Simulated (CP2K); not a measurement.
Fumaronitrile has these distinct C atoms: C2 (bonded to C and N) and C3 (bonded to 2 C and H).

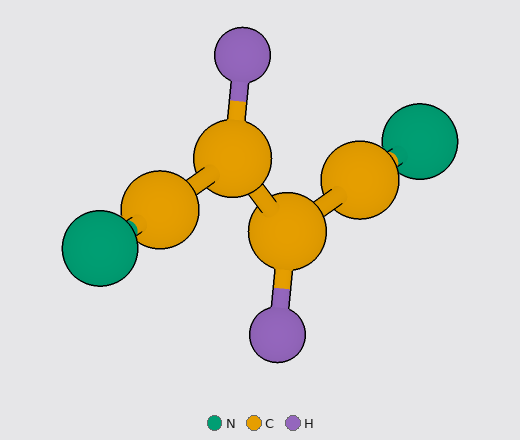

The molecule (nitrogen teal, carbon orange, hydrogen purple).

```xyz
8

N     2.9665    0.5379   -0.1806
C     1.8667    0.2030    0.0299
C     0.5457   -0.2331    0.3262
C    -0.5457    0.2331   -0.3262
C    -1.8667   -0.2030   -0.0299
N    -2.9665   -0.5379    0.1806
H     0.4456   -0.9756    1.1197
H    -0.4456    0.9756   -1.1197
```

Their partial C K spectra (CP2K XAS_TDP, all-electron GAPW, PBEh(45%), aug-cc-pVDZ, TDA, GW2X-corrected core level, no relativity) are given in random order, each times the number of alike atoms.

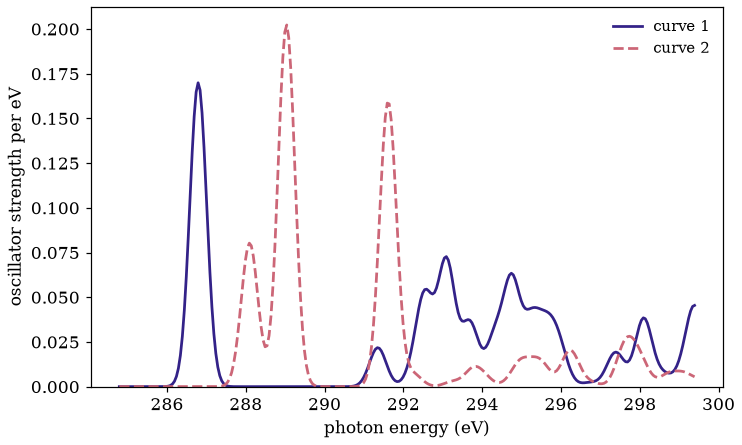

Gaussian full width 0.5 eV, oscillator strength per eV, alike atoms added, rows of zeros left out.

Q: Which curve belongs to which atom?

Curve 1: C3 (bonded to 2 C and H), leading line at 286.79 eV (f = 0.045 an atom), ionisation energy 294.66 eV, term value 7.87 eV. Curve 2: C2 (bonded to C and N), leading line at 288.10 eV (f = 0.021 an atom), ionisation energy 294.71 eV, term value 6.61 eV. The leading line of an atom is its first one with 35 % of the strongest within 2.5 eV of its lowest line over the strength cut. A line lies at the core ionisation energy, which rises as an atom loses charge to its neighbours or to a π system, less the term value, which is large for a low π* or σ* orbital with weight on that atom.

Cost of the run (CP2K, core-level spectrum, PBEh(45%), all-electron, C4H2N2, 8 atoms, basis aug-cc-pVDZ): 22 s of wall time on 2 threads of Arm Neoverse V1, shared host.

[Banner, clock and machine lines of the logs are left out without a mark of their own.]

[Logs are printed without paths, hosts, clocks, repeated set-up lines and the standing remarks that a program may print on its own settings, such as how far it seeks lower states.]

[Hosts, paths, dates, database ids (printed as entryN), source tags and the programs' standing remarks are cut or masked in the printed files.]
